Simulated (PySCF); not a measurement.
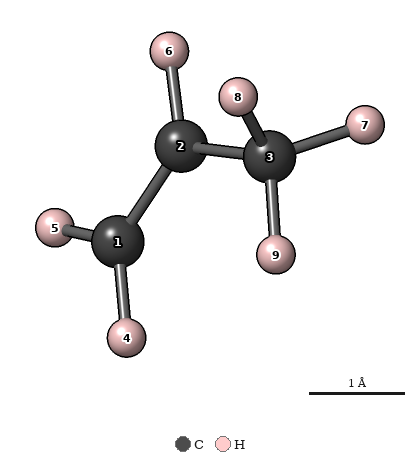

The structure as given in the input (ball-and-stick view, seen at a tilt; atoms are numbered from 1 in the order of the input).

**Single-point calculation of C3H6**

The run: single-point calculation of C3H6, multiplicity 3. Method and program: CAM-B3LYP/cc-pVDZ, UKS (PySCF 2.14.0).

The geometry is that of the parent species in another charge or spin state. The geometry comes from this level: PBE0-D4/def2-TZVP.

**The input (calc.py)**
```python
from pyscf import gto, dft

mol = gto.Mole()
mol.atom = 'mol.xyz'
mol.charge = 0
mol.basis = 'cc-pvdz'
mol.spin = 2
mol.max_memory = 1860
mol.verbose = 3
mol.build()

mf = dft.UKS(mol)
mf.xc = 'cam-b3lyp'
mf.conv_tol = 1e-10
mf.grids.level = 5
mf.kernel()
if not mf.converged:
    mf = mf.newton().run(mf.mo_coeff, mf.mo_occ)

e_tot = mf.e_tot
print('Final energy', e_tot)
```

**File mol.xyz**
```
9
C3H6
C     -1.129400     0.554100    -0.580200
C      0.157600     0.266300    -0.447400
C      0.744900    -0.543600     0.656400
H     -1.864800     0.202700     0.137400
H     -1.495500     1.149800    -1.408200
H      0.857000     0.641500    -1.192300
H      1.261600    -1.425300     0.264300
H      1.490400     0.033400     1.212800
H     -0.021900    -0.879100     1.357300
```

Run on 1 thread of Intel Xeon @ 2.50GHz (Skylake/Cascade Lake), 32 GiB of memory available, shared host.

Command:
```bash
OMP_NUM_THREADS=1 python calc.py
```

**Log**
```
WARN: HOMO -0.0337136486738134 >= LUMO -0.30171307897514

converged SCF energy = -117.664582868437  <S^2> = 2.0066699  2S+1 = 3.0044433
Final energy -117.66458286843677
```

**Results in brief**

| quantity | value |
| --- | --- |
| outcome | converged |
| total energy | −117.664583 hartree |
| basis functions | 72 |
| ⟨S²⟩ | 2.007 |
| dipole moment | 0.30 D |
| wall time | 47 s |
| peak memory | 0.37 GiB |
